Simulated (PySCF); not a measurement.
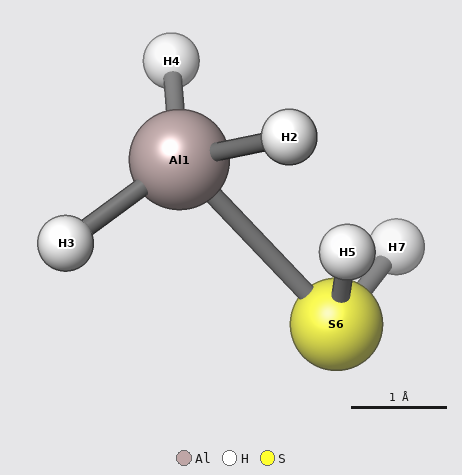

*The starting structure (ball-and-stick view, seen at a tilt; atoms are numbered from 1 in the order of the input). Sticks mark near contacts.*

Bond lengths as drawn: Al–H 1.57 to 1.59 Å, Al–S 2.51 Å and H–S 1.21 to 1.34 Å.

## AlH₅S: geometry relaxation (part 1 of 2)

System: AlH₅S.
Method: RKS PBE0-D4/def2-TZVP, density fitting (PySCF 2.14.0).

The geometry is a transition state displaced along its imaginary mode. The reaction was set up to form Al1–S6 and H2–H5 and to break Al1–H2 and H5–S6 (atoms counted from 1 in the order of the input); sticks are drawn by distance alone.

### Input
```python
import json, numpy as np
from pyscf import gto, scf, dft, mp, cc
EV, BOHR = 27.211386245988, 0.529177210903
mol = gto.M(atom="""
Al -0.760763 -0.574709 0.074991
H 0.247689 -0.808373 1.252687
H -0.854750 -1.788433 -0.947223
H -1.882333 0.530012 0.322839
H 1.147927 0.078539 0.259661
S 1.231846 0.703300 -0.768139
H 0.870384 1.859764 -0.194915
""", basis="def2-tzvp", charge=0, spin=0, max_memory=7225, verbose=0)
def mean_field(mol, dm=None):
    mf = dft.RKS(mol, xc="pbe0").density_fit()
    mf.conv_tol = 1e-9; mf.grids.level = 4
    mf.kernel(dm0=dm)
    if not mf.converged: mf = mf.newton().run(mf.mo_coeff, mf.mo_occ)
    assert mf.converged
    return mf
def d4(mol):
    from pyscf.dispersion.dftd4 import DFTD4Dispersion
    real = gto.M(atom=[(mol.atom_pure_symbol(i), mol.atom_coord(i)) for i in range(7)], unit='B', charge=mol.charge, spin=None, basis='def2-svp', verbose=0)
    r = DFTD4Dispersion(real, xc="pbe0", atm=True).get_dispersion(grad=True); return r["energy"], r["gradient"]
def energy_and_gradient(mol, dm=None):
    mf = mean_field(mol, dm); e, g = d4(mol)
    return mf, (mf.e_tot + e) * EV, (mf.nuc_grad_method().kernel()[:7] + g) * EV / BOHR
out = {}
# rational-function steps on a BFGS-updated Hessian; the first Hessian (eV/A^2) comes from GFN2-xTB
H = np.load("h0.npy"); x = mol.atom_coords(unit="A").ravel(); dm = old = None; trust = 0.2; steps = []
for it in range(90):
    mol.set_geom_(x.reshape(-1, 3), unit="A"); mf, e, g = energy_and_gradient(mol, dm); g = g.ravel(); dm = mf.make_rdm1()
    print(f"relax step {it + 1}: E = {e:.6f} eV, largest force component {abs(g).max():.4f} eV/A", flush=True); steps.append([e, x.reshape(-1, 3).tolist(), (-g).reshape(-1, 3).tolist()])
    if abs(g).max() < 0.008: out['converged'] = True; break
    if old is not None:
        s, z = x - old[0], g - old[1]
        if s @ z > 1e-8: H = H + np.outer(z, z) / (s @ z) - np.outer(H @ s, H @ s) / (s @ H @ s)
        trust = max(0.03, trust / 2) if e > old[2] + 1e-4 else min(0.35, trust * 1.3)
    w, V = np.linalg.eigh(H); w = np.maximum(abs(w), 0.08); f = V.T @ g; M = np.diag(np.append(w, 0.0)); M[-1, :-1] = M[:-1, -1] = f
    dx = V @ (-f / (w - np.linalg.eigvalsh(M)[0])); big = np.linalg.norm(dx.reshape(-1, 3), axis=1).max(); dx *= min(1, trust / big)
    old = (x, g, e); x = x + dx
out.update(energy=e, forces=steps[-1][2], positions=steps[-1][1], steps=steps)
out['s2'] = mf.spin_square()[0]; out['nelec'] = mol.nelec
print(f"Total energy {out['energy']:.6f} eV, <S^2> {out['s2']:.4f}")
json.dump(out, open("out.json", "w"), default=float)
```

Machine: 4 threads of Intel Xeon, 31 GiB of memory available, shared host.

Launched with:
```bash
OMP_NUM_THREADS=4 python run.py
```

### What the program printed
```
relax step 1: E = -17506.043191 eV, largest force component 5.5564 eV/A
relax step 2: E = -17506.630795 eV, largest force component 0.5609 eV/A
relax step 3: E = -17506.678375 eV, largest force component 0.7630 eV/A
relax step 4: E = -17506.721052 eV, largest force component 0.3621 eV/A
relax step 5: E = -17506.762973 eV, largest force component 0.3701 eV/A
relax step 6: E = -17506.802481 eV, largest force component 0.3789 eV/A
relax step 7: E = -17506.809587 eV, largest force component 1.2882 eV/A
relax step 8: E = -17506.826811 eV, largest force component 0.4747 eV/A
relax step 9: E = -17506.765625 eV, largest force component 0.8717 eV/A
relax step 10: E = -17506.856850 eV, largest force component 0.4858 eV/A
relax step 11: E = -17506.856271 eV, largest force component 0.3492 eV/A
relax step 12: E = -17506.869589 eV, largest force component 0.1744 eV/A
relax step 13: E = -17506.866770 eV, largest force component 0.1539 eV/A
relax step 14: E = -17506.871341 eV, largest force component 0.1144 eV/A
relax step 15: E = -17506.871329 eV, largest force component 0.2069 eV/A
relax step 16: E = -17506.873895 eV, largest force component 0.0293 eV/A
relax step 17: E = -17506.874570 eV, largest force component 0.0216 eV/A
relax step 18: E = -17506.877303 eV, largest force component 0.1226 eV/A
relax step 19: E = -17506.880792 eV, largest force component 0.2032 eV/A
relax step 20: E = -17506.885135 eV, largest force component 0.3283 eV/A
relax step 21: E = -17506.891015 eV, largest force component 0.1379 eV/A
relax step 22: E = -17506.888199 eV, largest force component 0.2398 eV/A
relax step 23: E = -17506.887717 eV, largest force component 0.5337 eV/A
relax step 24: E = -17506.890257 eV, largest force component 0.2360 eV/A
relax step 25: E = -17506.893075 eV, largest force component 0.2432 eV/A
relax step 26: E = -17506.898197 eV, largest force component 0.0884 eV/A
relax step 27: E = -17506.899211 eV, largest force component 0.0448 eV/A
relax step 28: E = -17506.899895 eV, largest force component 0.0881 eV/A
relax step 29: E = -17506.900418 eV, largest force component 0.0532 eV/A
relax step 30: E = -17506.900714 eV, largest force component 0.0349 eV/A
relax step 31: E = -17506.900918 eV, largest force component 0.0194 eV/A
relax step 32: E = -17506.900983 eV, largest force component 0.0068 eV/A
```

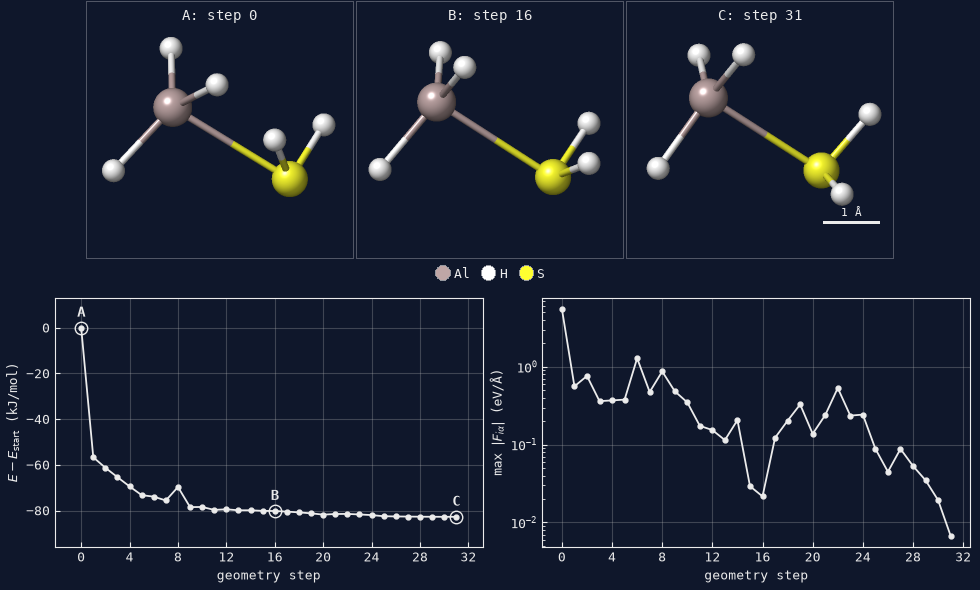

*Frames of the relaxation (ball-and-stick view, seen at a tilt) above the curves, on which the letters mark them (the first geometry is step 0 here and step 1 in the log).*

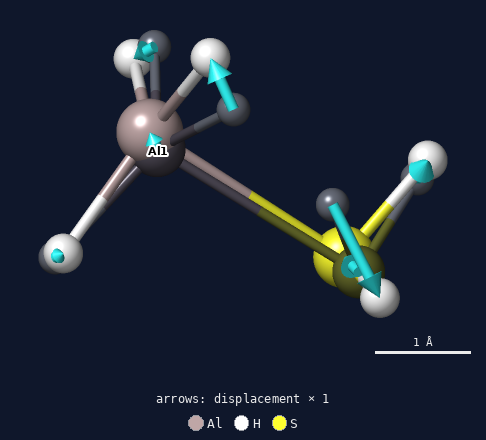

*Start (faint) and end (solid) with the displacements as teal arrows, at true length (ball-and-stick view, seen at a tilt). The two geometries are laid on each other by the best rigid fit.*

Over 31 geometry steps the energy falls by 82.8 kJ/mol. The largest force component goes from 5.6 to 0.0068 eV/Å. The largest move after the best rigid fit is that of H5, 1.10 Å. By element the largest moves are H 1.10 Å, S 0.38 Å, Al 0.19 Å. Distances before and after: H5–S6 1.206 → 1.344 Å, Al1–H2 1.568 → 1.597 Å, Al1–S6 2.513 → 2.536 Å, Al1–H3 1.590 → 1.595 Å. Among the angles that change: Al1–S6–H5 52.8° → 97.8°, H2–Al1–S6 79.5° → 98.6°, H4–Al1–S6 104.9° → 95.4°. (Atoms are counted from 1 in the order of the input.)

```
Total energy -17506.900983 eV, <S^2> 0.0000
```

### Trajectory as extended XYZ (Å, eV, eV/Å), 32 frames, from step=1 to step=32
```
7
Properties=species:S:1:pos:R:3:forces:R:3 step=1 energy=-17506.04319
Al   -0.7608   -0.5747    0.0750   -0.8646  -0.2190  -0.2186
H     0.2477   -0.8084    1.2527   -0.0353  -0.3793   0.7429
H    -0.8548   -1.7884   -0.9472   -0.0581   0.0901  -0.0594
H    -1.8823    0.5300    0.3228    0.0324  -0.0463  -0.1046
H     1.1479    0.0785    0.2597    0.4513  -2.6805   5.1013
S     1.2318    0.7033   -0.7681    0.5051   3.2047  -5.5564
H     0.8704    1.8598   -0.1949   -0.0308   0.0304   0.0946
7
Properties=species:S:1:pos:R:3:forces:R:3 step=2 energy=-17506.63080
Al   -0.8048   -0.6003    0.0786    0.1061  -0.0571   0.1057
H     0.2073   -0.8513    1.3074   -0.1776  -0.1495   0.1612
H    -0.9154   -1.7844   -0.9632   -0.0345  -0.0061  -0.1016
H    -1.9096    0.5075    0.3077   -0.0626   0.0809  -0.0684
H     1.3139    0.0910    0.3241    0.3679  -0.1801   0.4955
S     1.2580    0.7585   -0.8387   -0.2218   0.3195  -0.5609
H     0.8507    1.8791   -0.2160    0.0225  -0.0075  -0.0315
7
Properties=species:S:1:pos:R:3:forces:R:3 step=3 energy=-17506.67837
Al   -0.7868   -0.6194    0.1138   -0.0562   0.0490   0.0063
H     0.1927   -0.9206    1.3589   -0.1226  -0.0730   0.0644
H    -0.9175   -1.7818   -0.9661   -0.0245   0.0632   0.0127
H    -1.8657    0.5392    0.3081   -0.0024  -0.0946  -0.0156
H     1.4016    0.1099    0.3202    0.0896   0.4972  -0.7630
S     1.1543    0.7709   -0.8876    0.1571  -0.4711   0.6699
H     0.8209    1.9024   -0.2472   -0.0410   0.0294   0.0253
7
Properties=species:S:1:pos:R:3:forces:R:3 step=4 energy=-17506.72105
Al   -0.8167   -0.5813    0.0465   -0.0529  -0.0420   0.1315
H    -0.0109   -0.9458    1.4170   -0.2055   0.0158  -0.2151
H    -0.9022   -1.7062   -1.0803    0.0083   0.0466   0.0596
H    -1.8930    0.6023    0.1302    0.1129  -0.0866  -0.0240
H     1.4554    0.0738    0.4369    0.1980   0.3514  -0.3562
S     1.2954    0.7120   -0.7675   -0.1098  -0.2666   0.3621
H     0.8722    1.8464   -0.1824    0.0491  -0.0185   0.0422
7
Properties=species:S:1:pos:R:3:forces:R:3 step=5 energy=-17506.76297
Al   -0.8808   -0.5647   -0.0092    0.1075  -0.1405   0.1852
H    -0.2229   -1.0133    1.4107   -0.1192   0.0793  -0.2810
H    -0.9561   -1.6342   -1.1826    0.0652  -0.0081  -0.0048
H    -1.9221    0.6331    0.0171    0.0460   0.1210  -0.0192
H     1.5733    0.0855    0.5341    0.2203   0.0974  -0.1164
S     1.4065    0.6732   -0.6726   -0.3701  -0.1023   0.3011
H     1.0026    1.8227   -0.0966    0.0501  -0.0467  -0.0649
7
Properties=species:S:1:pos:R:3:forces:R:3 step=6 energy=-17506.80248
Al   -0.9088   -0.5756   -0.0095    0.0248   0.1582   0.0067
H    -0.3379   -1.0468    1.4085    0.0017   0.0311  -0.0054
H    -0.9654   -1.6372   -1.1769    0.0283  -0.0956  -0.1268
H    -1.8871    0.6890   -0.0524    0.1070  -0.0129   0.0007
H     1.6955    0.1217    0.5840    0.0996   0.2068  -0.2461
S     1.4166    0.6426   -0.6364   -0.3399  -0.1915   0.3789
H     0.9872    1.8095   -0.1151    0.0782  -0.0960  -0.0079
7
Properties=species:S:1:pos:R:3:forces:R:3 step=7 energy=-17506.80959
Al   -0.9540   -0.5885   -0.0546    0.2625  -0.2515  -0.3170
H    -0.5469   -1.1907    1.3770   -0.0155   0.0042  -0.1376
H    -0.9122   -1.5300   -1.3836   -0.0299   0.2017   0.3999
H    -1.8248    0.7294   -0.0768   -0.1448   0.1417  -0.0163
H     1.8636    0.1703    0.6660   -0.3609   0.2773  -1.1295
S     1.3285    0.6146   -0.5448    0.3980  -0.4627   1.2882
H     1.0447    1.7987    0.0195   -0.1093   0.0892  -0.0879
7
Properties=species:S:1:pos:R:3:forces:R:3 step=8 energy=-17506.82681
Al   -0.9492   -0.5749   -0.1184    0.0522   0.2428   0.3505
H    -0.5987   -1.2250    1.3515   -0.1355   0.2884  -0.4747
H    -0.9396   -1.5667   -1.3662    0.0261   0.0593   0.0090
H    -1.7561    0.8381   -0.2230    0.1357  -0.4146   0.0753
H     1.8105    0.1235    0.7180    0.1608  -0.0326   0.2023
S     1.3820    0.6155   -0.4463   -0.1335  -0.3101  -0.2880
H     1.0493    1.7932    0.0866   -0.1058   0.1668   0.1256
7
Properties=species:S:1:pos:R:3:forces:R:3 step=9 energy=-17506.76562
Al   -0.8942   -0.5803   -0.0822    0.1760  -0.0112  -0.3074
H    -0.4025   -1.0804    1.2812    0.2992  -0.3468   0.8717
H    -0.8926   -1.6149   -1.2470   -0.0265  -0.2275  -0.4420
H    -1.8187    0.6570   -0.0412   -0.4281   0.5829  -0.1354
H     1.7611    0.1450    0.6117    0.2803  -0.0886   0.7228
S     1.3536    0.6656   -0.5269   -0.4144   0.1927  -0.8545
H     0.8915    1.8115    0.0059    0.1137  -0.1016   0.1447
7
Properties=species:S:1:pos:R:3:forces:R:3 step=10 energy=-17506.85685
Al   -0.9058   -0.5643   -0.0845    0.0283  -0.0413   0.1250
H    -0.5025   -1.1058    1.3655   -0.0107  -0.0122  -0.0126
H    -0.8674   -1.5740   -1.3042   -0.0166  -0.0686  -0.0911
H    -1.8361    0.7238   -0.1431   -0.0175   0.0753  -0.0531
H     1.8159    0.1571    0.6845   -0.0798   0.1681  -0.4023
S     1.3508    0.5941   -0.5173    0.0111  -0.0030   0.4858
H     0.9440    1.7724    0.0003    0.0852  -0.1185  -0.0518
7
Properties=species:S:1:pos:R:3:forces:R:3 step=11 energy=-17506.85627
Al   -0.9347   -0.5948   -0.1216    0.0855  -0.0754  -0.2933
H    -0.5789   -1.2178    1.3112   -0.0317   0.0145  -0.0859
H    -0.8581   -1.5355   -1.4451    0.0174   0.2049   0.3492
H    -1.8273    0.7268   -0.1899   -0.0219  -0.0314   0.0220
H     1.8391    0.1574    0.7151    0.0883  -0.0342   0.0077
S     1.3360    0.6518   -0.4261   -0.0234  -0.2039  -0.0510
H     1.0229    1.8143    0.1570   -0.1141   0.1256   0.0515
```

Run time: the PBE0-D4/def2-TZVP run behind this (7 atoms in its input) took 99 s of wall time on 4 threads of Intel Xeon Platinum 8488C. The machine was shared with other jobs, which can slow a run.
